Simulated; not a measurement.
## Run report: CH₆O₂Zn, molecular dynamics (part 1 of 5)

- system: CH₆O₂Zn
- method: RKS PBE/def2-SVP

It belongs to a series of runs on one base structure; here: dynamics from the highest image of the converged band. Figures and captions count atoms from 1; the log counts them from 0 in places.

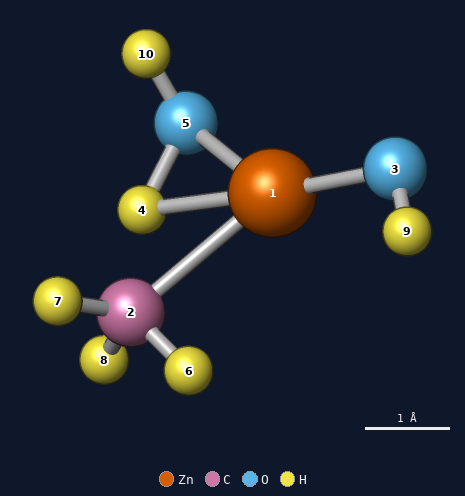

The structure as given in the input (ball-and-stick view, seen at a tilt; atoms are numbered from 1 in the order of the input). Sticks mark near contacts.

### The input
```yaml
crystal:
  periodic: [false, false, false]
  atoms:
    - { symbol: Zn, position_ang: [-0.843723, 0.328229, -0.357306] }
    - { symbol: C, position_ang: [0.952656, -0.811065, 0.319912] }
    - { symbol: O, position_ang: [-2.173582, 0.290194, -1.573451] }
    - { symbol: H, position_ang: [0.564685, 0.45724, 0.842345] }
    - { symbol: O, position_ang: [-0.149236, 1.45924, 1.114536] }
    - { symbol: H, position_ang: [0.438466, -1.653619, -0.201277] }
    - { symbol: H, position_ang: [1.893862, -0.633757, -0.238801] }
    - { symbol: H, position_ang: [1.201055, -1.221993, 1.32086] }
    - { symbol: H, position_ang: [-2.131553, -0.532624, -2.094756] }
    - { symbol: H, position_ang: [0.247467, 2.318252, 0.867838] }
basis:
  gaussian: { orbitals: def2-SVP }
hamiltonian:
  xc: pbe
md:
  timestep: 0.5
  n_steps: 200
  ensemble: nve
  temperature: 300.0
  initial_velocities: maxwell_boltzmann
  seed: 3998
```

Hardware: 2 threads of Intel Xeon (Granite Rapids), 16 GiB of memory available, shared host.

Run as:
```bash
dft run input.yaml --threads 2 --pin off --max-ram 3072MiB --backend cpu --events-out ev --progress --plain --runs-dir out
```

### Output
```
Engine: dft, x86_64-unknown-linux-gnu
Functional definition: PBE
  parameter kappa = 0.804
  parameter beta = 0.06672455060314922
  exchange = pbe_x(kappa = kappa, mu = beta*pi^2/3)
  correlation = pbe_c(beta = beta)
1150 factors; their error is unknown
mean field evaluation 1: about -53604.4258 eV, gradient 1.0e2 eV
mean field evaluation 2: about -53498.4464 eV, gradient 2.3e2 eV
mean field evaluation 4: about -53623.0855 eV, gradient 1.8e1 eV
mean field evaluation 8: about -53623.7295 eV, gradient 3.8e-1 eV
mean field evaluation 16: about -53623.6814 eV, gradient 1.3e-4 eV
mean field -53623.68139240 eV, -1970.6339437340 hartree, gradient 1.4e-5 eV, S^2 0.000000; 0 other end points of the search recorded, 0 dependent functions left out
the calculation of the forces begins
reference -53623.68144012 eV, -1970.6339454876 hartree; 29, 29 occupied and 74, 74 virtual orbitals, 1150 factors
md step     0: t =     0.00 fs  T =   300.0 K  F+E_penalty+E_count = -53623.68139240 eV  E_kin = 0.310224 eV  conserved = -53623.37116840 eV  (28 SCF iters)
these checks for a lower state are left out or cut short: starts, cluster_reference, orbital_swaps, neighbouring_geometries, increment
1150 factors; their error is unknown
mean field -53623.66763398 eV, -1970.6334381215 hartree, gradient 1.9e-5 eV, S^2 0.000000; 0 other end points of the search recorded, 0 dependent functions left out
the calculation of the forces begins
reference -53623.66768179 eV, -1970.6334398784 hartree; 29, 29 occupied and 74, 74 virtual orbitals, 1150 factors
md step     1: t =     0.50 fs  T =   287.2 K  F+E_penalty+E_count = -53623.66763398 eV  E_kin = 0.296994 eV  conserved = -53623.37064024 eV  (32 SCF iters)
[... from here on the SCF iterations and repeated set-up lines of each step are left out, up to the last step ...]
md step     2: t =     1.00 fs  T =   254.7 K  F+E_penalty+E_count = -53623.63307277 eV  E_kin = 0.263337 eV  conserved = -53623.36973552 eV  (32 SCF iters)
md step     3: t =     1.50 fs  T =   215.2 K  F+E_penalty+E_count = -53623.59134981 eV  E_kin = 0.222509 eV  conserved = -53623.36884068 eV  (32 SCF iters)
md step     4: t =     2.00 fs  T =   182.0 K  F+E_penalty+E_count = -53623.55636895 eV  E_kin = 0.188155 eV  conserved = -53623.36821427 eV  (32 SCF iters)
md step     5: t =     2.50 fs  T =   164.4 K  F+E_penalty+E_count = -53623.53801998 eV  E_kin = 0.170032 eV  conserved = -53623.36798788 eV  (32 SCF iters)
md step     6: t =     3.00 fs  T =   166.0 K  F+E_penalty+E_count = -53623.53989681 eV  E_kin = 0.171696 eV  conserved = -53623.36820105 eV  (32 SCF iters)
md step     7: t =     3.50 fs  T =   183.5 K  F+E_penalty+E_count = -53623.55860902 eV  E_kin = 0.189796 eV  conserved = -53623.36881327 eV  (32 SCF iters)
md step     8: t =     4.00 fs  T =   207.8 K  F+E_penalty+E_count = -53623.58453446 eV  E_kin = 0.214855 eV  conserved = -53623.36967983 eV  (32 SCF iters)
md step     9: t =     4.50 fs  T =   226.1 K  F+E_penalty+E_count = -53623.60433136 eV  E_kin = 0.233816 eV  conserved = -53623.37051531 eV  (32 SCF iters)
md step    10: t =     5.00 fs  T =   227.0 K  F+E_penalty+E_count = -53623.60563425 eV  E_kin = 0.234729 eV  conserved = -53623.37090543 eV  (32 SCF iters)
md step    11: t =     5.50 fs  T =   206.0 K  F+E_penalty+E_count = -53623.58345178 eV  E_kin = 0.212971 eV  conserved = -53623.37048096 eV  (32 SCF iters)
md step    12: t =     6.00 fs  T =   170.3 K  F+E_penalty+E_count = -53623.54541513 eV  E_kin = 0.176149 eV  conserved = -53623.36926614 eV  (32 SCF iters)
md step    13: t =     6.50 fs  T =   138.1 K  F+E_penalty+E_count = -53623.51075816 eV  E_kin = 0.142833 eV  conserved = -53623.36792509 eV  (32 SCF iters)
md step    14: t =     7.00 fs  T =   128.2 K  F+E_penalty+E_count = -53623.50000334 eV  E_kin = 0.132591 eV  conserved = -53623.36741249 eV  (32 SCF iters)
md step    15: t =     7.50 fs  T =   147.8 K  F+E_penalty+E_count = -53623.52092703 eV  E_kin = 0.152814 eV  conserved = -53623.36811311 eV  (32 SCF iters)
md step    16: t =     8.00 fs  T =   187.2 K  F+E_penalty+E_count = -53623.56299900 eV  E_kin = 0.193549 eV  conserved = -53623.36945015 eV  (32 SCF iters)
md step    17: t =     8.50 fs  T =   227.4 K  F+E_penalty+E_count = -53623.60568473 eV  E_kin = 0.235195 eV  conserved = -53623.37049007 eV  (29 SCF iters)
md step    18: t =     9.00 fs  T =   252.9 K  F+E_penalty+E_count = -53623.63228132 eV  E_kin = 0.261545 eV  conserved = -53623.37073618 eV  (31 SCF iters)
md step    19: t =     9.50 fs  T =   258.8 K  F+E_penalty+E_count = -53623.63788441 eV  E_kin = 0.267596 eV  conserved = -53623.37028834 eV  (30 SCF iters)
md step    20: t =    10.00 fs  T =   250.5 K  F+E_penalty+E_count = -53623.62851882 eV  E_kin = 0.258991 eV  conserved = -53623.36952830 eV  (31 SCF iters)
md step    21: t =    10.50 fs  T =   238.6 K  F+E_penalty+E_count = -53623.61559211 eV  E_kin = 0.246776 eV  conserved = -53623.36881661 eV  (31 SCF iters)
md step    22: t =    11.00 fs  T =   233.9 K  F+E_penalty+E_count = -53623.61024427 eV  E_kin = 0.241864 eV  conserved = -53623.36838077 eV  (31 SCF iters)
md step    23: t =    11.50 fs  T =   242.9 K  F+E_penalty+E_count = -53623.61954651 eV  E_kin = 0.251215 eV  conserved = -53623.36833114 eV  (31 SCF iters)
md step    24: t =    12.00 fs  T =   266.8 K  F+E_penalty+E_count = -53623.64457559 eV  E_kin = 0.275882 eV  conserved = -53623.36869391 eV  (31 SCF iters)
md step    25: t =    12.50 fs  T =   300.3 K  F+E_penalty+E_count = -53623.67996479 eV  E_kin = 0.310552 eV  conserved = -53623.36941296 eV  (31 SCF iters)
md step    26: t =    13.00 fs  T =   333.2 K  F+E_penalty+E_count = -53623.71491646 eV  E_kin = 0.344601 eV  conserved = -53623.37031506 eV  (31 SCF iters)
md step    27: t =    13.50 fs  T =   353.0 K  F+E_penalty+E_count = -53623.73614455 eV  E_kin = 0.365074 eV  conserved = -53623.37107102 eV  (31 SCF iters)
md step    28: t =    14.00 fs  T =   350.0 K  F+E_penalty+E_count = -53623.73315206 eV  E_kin = 0.361914 eV  conserved = -53623.37123760 eV  (30 SCF iters)
md step    29: t =    14.50 fs  T =   323.4 K  F+E_penalty+E_count = -53623.70493297 eV  E_kin = 0.334451 eV  conserved = -53623.37048201 eV  (30 SCF iters)
md step    30: t =    15.00 fs  T =   285.8 K  F+E_penalty+E_count = -53623.66450511 eV  E_kin = 0.295538 eV  conserved = -53623.36896666 eV  (30 SCF iters)
md step    31: t =    15.50 fs  T =   259.4 K  F+E_penalty+E_count = -53623.63575947 eV  E_kin = 0.268229 eV  conserved = -53623.36753090 eV  (30 SCF iters)
md step    32: t =    16.00 fs  T =   264.4 K  F+E_penalty+E_count = -53623.64062658 eV  E_kin = 0.273437 eV  conserved = -53623.36718995 eV  (30 SCF iters)
md step    33: t =    16.50 fs  T =   305.6 K  F+E_penalty+E_count = -53623.68425088 eV  E_kin = 0.316042 eV  conserved = -53623.36820904 eV  (30 SCF iters)
md step    34: t =    17.00 fs  T =   368.8 K  F+E_penalty+E_count = -53623.75120445 eV  E_kin = 0.381374 eV  conserved = -53623.36983042 eV  (30 SCF iters)
md step    35: t =    17.50 fs  T =   430.8 K  F+E_penalty+E_count = -53623.81647812 eV  E_kin = 0.445461 eV  conserved = -53623.37101740 eV  (30 SCF iters)
md step    36: t =    18.00 fs  T =   473.5 K  F+E_penalty+E_count = -53623.86093651 eV  E_kin = 0.489673 eV  conserved = -53623.37126399 eV  (30 SCF iters)
md step    37: t =    18.50 fs  T =   492.0 K  F+E_penalty+E_count = -53623.87947915 eV  E_kin = 0.508767 eV  conserved = -53623.37071246 eV  (28 SCF iters)
md step    38: t =    19.00 fs  T =   492.9 K  F+E_penalty+E_count = -53623.87953992 eV  E_kin = 0.509736 eV  conserved = -53623.36980363 eV  (30 SCF iters)
md step    39: t =    19.50 fs  T =   489.0 K  F+E_penalty+E_count = -53623.87463373 eV  E_kin = 0.505684 eV  conserved = -53623.36894992 eV  (30 SCF iters)
md step    40: t =    20.00 fs  T =   492.7 K  F+E_penalty+E_count = -53623.87790644 eV  E_kin = 0.509502 eV  conserved = -53623.36840461 eV  (29 SCF iters)
md step    41: t =    20.50 fs  T =   512.2 K  F+E_penalty+E_count = -53623.89792727 eV  E_kin = 0.529656 eV  conserved = -53623.36827139 eV  (30 SCF iters)
md step    42: t =    21.00 fs  T =   549.5 K  F+E_penalty+E_count = -53623.93682412 eV  E_kin = 0.568271 eV  conserved = -53623.36855263 eV  (30 SCF iters)
md step    43: t =    21.50 fs  T =   600.5 K  F+E_penalty+E_count = -53623.99014947 eV  E_kin = 0.620973 eV  conserved = -53623.36917659 eV  (30 SCF iters)
md step    44: t =    22.00 fs  T =   655.8 K  F+E_penalty+E_count = -53624.04809395 eV  E_kin = 0.678110 eV  conserved = -53623.36998389 eV  (30 SCF iters)
md step    45: t =    22.50 fs  T =   703.5 K  F+E_penalty+E_count = -53624.09819858 eV  E_kin = 0.727502 eV  conserved = -53623.37069678 eV  (29 SCF iters)
md step    46: t =    23.00 fs  T =   733.9 K  F+E_penalty+E_count = -53624.12988117 eV  E_kin = 0.758941 eV  conserved = -53623.37094002 eV  (29 SCF iters)
md step    47: t =    23.50 fs  T =   744.4 K  F+E_penalty+E_count = -53624.14017505 eV  E_kin = 0.769753 eV  conserved = -53623.37042243 eV  (30 SCF iters)
md step    48: t =    24.00 fs  T =   743.2 K  F+E_penalty+E_count = -53624.13777530 eV  E_kin = 0.768511 eV  conserved = -53623.36926466 eV  (30 SCF iters)
md step    49: t =    24.50 fs  T =   747.0 K  F+E_penalty+E_count = -53624.14065791 eV  E_kin = 0.772489 eV  conserved = -53623.36816926 eV  (30 SCF iters)
md step    50: t =    25.00 fs  T =   771.1 K  F+E_penalty+E_count = -53624.16533766 eV  E_kin = 0.797332 eV  conserved = -53623.36800575 eV  (29 SCF iters)
md step    51: t =    25.50 fs  T =   817.4 K  F+E_penalty+E_count = -53624.21421177 eV  E_kin = 0.845215 eV  conserved = -53623.36899681 eV  (30 SCF iters)
md step    52: t =    26.00 fs  T =   872.2 K  F+E_penalty+E_count = -53624.27240419 eV  E_kin = 0.901943 eV  conserved = -53623.37046120 eV  (30 SCF iters)
md step    53: t =    26.50 fs  T =   915.0 K  F+E_penalty+E_count = -53624.31765281 eV  E_kin = 0.946201 eV  conserved = -53623.37145194 eV  (30 SCF iters)
md step    54: t =    27.00 fs  T =   931.2 K  F+E_penalty+E_count = -53624.33437709 eV  E_kin = 0.962891 eV  conserved = -53623.37148612 eV  (29 SCF iters)
md step    55: t =    27.50 fs  T =   919.3 K  F+E_penalty+E_count = -53624.32134553 eV  E_kin = 0.950658 eV  conserved = -53623.37068719 eV  (29 SCF iters)
md step    56: t =    28.00 fs  T =   890.4 K  F+E_penalty+E_count = -53624.29028460 eV  E_kin = 0.920774 eV  conserved = -53623.36951038 eV  (28 SCF iters)
md step    57: t =    28.50 fs  T =   861.3 K  F+E_penalty+E_count = -53624.25911208 eV  E_kin = 0.890667 eV  conserved = -53623.36844478 eV  (30 SCF iters)
md step    58: t =    29.00 fs  T =   847.6 K  F+E_penalty+E_count = -53624.24433960 eV  E_kin = 0.876505 eV  conserved = -53623.36783481 eV  (30 SCF iters)
md step    59: t =    29.50 fs  T =   858.5 K  F+E_penalty+E_count = -53624.25555054 eV  E_kin = 0.887735 eV  conserved = -53623.36781565 eV  (29 SCF iters)
md step    60: t =    30.00 fs  T =   894.3 K  F+E_penalty+E_count = -53624.29308839 eV  E_kin = 0.924749 eV  conserved = -53623.36833925 eV  (29 SCF iters)
md step    61: t =    30.50 fs  T =   947.2 K  F+E_penalty+E_count = -53624.34868274 eV  E_kin = 0.979439 eV  conserved = -53623.36924366 eV  (29 SCF iters)
md step    62: t =    31.00 fs  T =  1003.5 K  F+E_penalty+E_count = -53624.40803916 eV  E_kin = 1.037741 eV  conserved = -53623.37029816 eV  (30 SCF iters)
md step    63: t =    31.50 fs  T =  1047.8 K  F+E_penalty+E_count = -53624.45470706 eV  E_kin = 1.083516 eV  conserved = -53623.37119136 eV  (30 SCF iters)
md step    64: t =    32.00 fs  T =  1067.3 K  F+E_penalty+E_count = -53624.47520300 eV  E_kin = 1.103664 eV  conserved = -53623.37153854 eV  (30 SCF iters)
md step    65: t =    32.50 fs  T =  1057.9 K  F+E_penalty+E_count = -53624.46499192 eV  E_kin = 1.093963 eV  conserved = -53623.37102892 eV  (30 SCF iters)
md step    66: t =    33.00 fs  T =  1028.1 K  F+E_penalty+E_count = -53624.43285690 eV  E_kin = 1.063114 eV  conserved = -53623.36974286 eV  (30 SCF iters)
md step    67: t =    33.50 fs  T =   996.7 K  F+E_penalty+E_count = -53624.39905792 eV  E_kin = 1.030699 eV  conserved = -53623.36835928 eV  (30 SCF iters)
md step    68: t =    34.00 fs  T =   983.5 K  F+E_penalty+E_count = -53624.38481213 eV  E_kin = 1.017011 eV  conserved = -53623.36780120 eV  (31 SCF iters)
md step    69: t =    34.50 fs  T =   996.3 K  F+E_penalty+E_count = -53624.39869630 eV  E_kin = 1.030263 eV  conserved = -53623.36843333 eV  (30 SCF iters)
md step    70: t =    35.00 fs  T =  1026.6 K  F+E_penalty+E_count = -53624.43133994 eV  E_kin = 1.061620 eV  conserved = -53623.36971974 eV  (29 SCF iters)
md step    71: t =    35.50 fs  T =  1056.4 K  F+E_penalty+E_count = -53624.46313966 eV  E_kin = 1.092355 eV  conserved = -53623.37078489 eV  (29 SCF iters)
md step    72: t =    36.00 fs  T =  1069.7 K  F+E_penalty+E_count = -53624.47725470 eV  E_kin = 1.106120 eV  conserved = -53623.37113471 eV  (29 SCF iters)
md step    73: t =    36.50 fs  T =  1060.5 K  F+E_penalty+E_count = -53624.46748810 eV  E_kin = 1.096675 eV  conserved = -53623.37081272 eV  (30 SCF iters)
md step    74: t =    37.00 fs  T =  1032.9 K  F+E_penalty+E_count = -53624.43822449 eV  E_kin = 1.068102 eV  conserved = -53623.37012276 eV  (30 SCF iters)
md step    75: t =    37.50 fs  T =   996.7 K  F+E_penalty+E_count = -53624.40005285 eV  E_kin = 1.030694 eV  conserved = -53623.36935848 eV  (28 SCF iters)
md step    76: t =    38.00 fs  T =   963.6 K  F+E_penalty+E_count = -53624.36511820 eV  E_kin = 0.996402 eV  conserved = -53623.36871600 eV  (30 SCF iters)
md step    77: t =    38.50 fs  T =   943.3 K  F+E_penalty+E_count = -53624.34375315 eV  E_kin = 0.975420 eV  conserved = -53623.36833318 eV  (29 SCF iters)
md step    78: t =    39.00 fs  T =   941.6 K  F+E_penalty+E_count = -53624.34205399 eV  E_kin = 0.973720 eV  conserved = -53623.36833440 eV  (29 SCF iters)
md step    79: t =    39.50 fs  T =   958.4 K  F+E_penalty+E_count = -53624.35988660 eV  E_kin = 0.991086 eV  conserved = -53623.36880088 eV  (30 SCF iters)
md step    80: t =    40.00 fs  T =   986.5 K  F+E_penalty+E_count = -53624.38981463 eV  E_kin = 1.020148 eV  conserved = -53623.36966686 eV  (29 SCF iters)
md step    81: t =    40.50 fs  T =  1013.3 K  F+E_penalty+E_count = -53624.41844204 eV  E_kin = 1.047816 eV  conserved = -53623.37062606 eV  (29 SCF iters)
md step    82: t =    41.00 fs  T =  1025.3 K  F+E_penalty+E_count = -53624.43138595 eV  E_kin = 1.060215 eV  conserved = -53623.37117138 eV  (30 SCF iters)
md step    83: t =    41.50 fs  T =  1015.6 K  F+E_penalty+E_count = -53624.42101483 eV  E_kin = 1.050160 eV  conserved = -53623.37085467 eV  (30 SCF iters)
md step    84: t =    42.00 fs  T =   989.5 K  F+E_penalty+E_count = -53624.39288603 eV  E_kin = 1.023192 eV  conserved = -53623.36969413 eV  (30 SCF iters)
md step    85: t =    42.50 fs  T =   963.7 K  F+E_penalty+E_count = -53624.36491992 eV  E_kin = 0.996525 eV  conserved = -53623.36839511 eV  (30 SCF iters)
md step    86: t =    43.00 fs  T =   956.1 K  F+E_penalty+E_count = -53624.35663519 eV  E_kin = 0.988710 eV  conserved = -53623.36792511 eV  (30 SCF iters)
md step    87: t =    43.50 fs  T =   973.2 K  F+E_penalty+E_count = -53624.37501480 eV  E_kin = 1.006378 eV  conserved = -53623.36863719 eV  (30 SCF iters)
md step    88: t =    44.00 fs  T =  1005.2 K  F+E_penalty+E_count = -53624.40938889 eV  E_kin = 1.039451 eV  conserved = -53623.36993819 eV  (30 SCF iters)
md step    89: t =    44.50 fs  T =  1033.8 K  F+E_penalty+E_count = -53624.43994594 eV  E_kin = 1.069031 eV  conserved = -53623.37091539 eV  (30 SCF iters)
md step    90: t =    45.00 fs  T =  1044.5 K  F+E_penalty+E_count = -53624.45123225 eV  E_kin = 1.080140 eV  conserved = -53623.37109187 eV  (30 SCF iters)
md step    91: t =    45.50 fs  T =  1033.9 K  F+E_penalty+E_count = -53624.43973267 eV  E_kin = 1.069161 eV  conserved = -53623.37057158 eV  (29 SCF iters)
md step    92: t =    46.00 fs  T =  1008.7 K  F+E_penalty+E_count = -53624.41283538 eV  E_kin = 1.043095 eV  conserved = -53623.36974029 eV  (29 SCF iters)
md step    93: t =    46.50 fs  T =   980.8 K  F+E_penalty+E_count = -53624.38316738 eV  E_kin = 1.014198 eV  conserved = -53623.36896960 eV  (30 SCF iters)
md step    94: t =    47.00 fs  T =   961.5 K  F+E_penalty+E_count = -53624.36277440 eV  E_kin = 0.994282 eV  conserved = -53623.36849226 eV  (28 SCF iters)
md step    95: t =    47.50 fs  T =   958.2 K  F+E_penalty+E_count = -53624.35924955 eV  E_kin = 0.990843 eV  conserved = -53623.36840666 eV  (30 SCF iters)
md step    96: t =    48.00 fs  T =   972.2 K  F+E_penalty+E_count = -53624.37399485 eV  E_kin = 1.005283 eV  conserved = -53623.36871214 eV  (30 SCF iters)
md step    97: t =    48.50 fs  T =   998.8 K  F+E_penalty+E_count = -53624.40217194 eV  E_kin = 1.032842 eV  conserved = -53623.36933004 eV  (30 SCF iters)
md step    98: t =    49.00 fs  T =  1028.9 K  F+E_penalty+E_count = -53624.43404123 eV  E_kin = 1.063946 eV  conserved = -53623.37009572 eV  (30 SCF iters)
md step    99: t =    49.50 fs  T =  1051.2 K  F+E_penalty+E_count = -53624.45777396 eV  E_kin = 1.087040 eV  conserved = -53623.37073442 eV  (30 SCF iters)
md step   100: t =    50.00 fs  T =  1057.0 K  F+E_penalty+E_count = -53624.46393875 eV  E_kin = 1.093050 eV  conserved = -53623.37088911 eV  (30 SCF iters)
md step   101: t =    50.50 fs  T =  1045.0 K  F+E_penalty+E_count = -53624.45095237 eV  E_kin = 1.080645 eV  conserved = -53623.37030716 eV  (30 SCF iters)
md step   102: t =    51.00 fs  T =  1024.4 K  F+E_penalty+E_count = -53624.42847714 eV  E_kin = 1.059307 eV  conserved = -53623.36917054 eV  (30 SCF iters)
md step   103: t =    51.50 fs  T =  1011.4 K  F+E_penalty+E_count = -53624.41410579 eV  E_kin = 1.045900 eV  conserved = -53623.36820590 eV  (30 SCF iters)
md step   104: t =    52.00 fs  T =  1019.5 K  F+E_penalty+E_count = -53624.42236211 eV  E_kin = 1.054196 eV  conserved = -53623.36816599 eV  (28 SCF iters)
md step   105: t =    52.50 fs  T =  1049.0 K  F+E_penalty+E_count = -53624.45378046 eV  E_kin = 1.084702 eV  conserved = -53623.36907834 eV  (29 SCF iters)
md step   106: t =    53.00 fs  T =  1087.2 K  F+E_penalty+E_count = -53624.49451351 eV  E_kin = 1.124289 eV  conserved = -53623.37022419 eV  (29 SCF iters)
md step   107: t =    53.50 fs  T =  1117.8 K  F+E_penalty+E_count = -53624.52676542 eV  E_kin = 1.155901 eV  conserved = -53623.37086425 eV  (30 SCF iters)
md step   108: t =    54.00 fs  T =  1130.6 K  F+E_penalty+E_count = -53624.53994967 eV  E_kin = 1.169170 eV  conserved = -53623.37077934 eV  (31 SCF iters)
md step   109: t =    54.50 fs  T =  1126.0 K  F+E_penalty+E_count = -53624.53452500 eV  E_kin = 1.164324 eV  conserved = -53623.37020084 eV  (31 SCF iters)
md step   110: t =    55.00 fs  T =  1111.6 K  F+E_penalty+E_count = -53624.51893312 eV  E_kin = 1.149449 eV  conserved = -53623.36948442 eV  (30 SCF iters)
md step   111: t =    55.50 fs  T =  1097.9 K  F+E_penalty+E_count = -53624.50420902 eV  E_kin = 1.135307 eV  conserved = -53623.36890247 eV  (30 SCF iters)
```

Run time: the PBE/def2-SVP dynamics run behind this (10 atoms in its input) took 2.8 min (wall time) on 2 threads of Intel Xeon 6975P-C (Granite Rapids). The machine was shared with other jobs. The program was a development build.
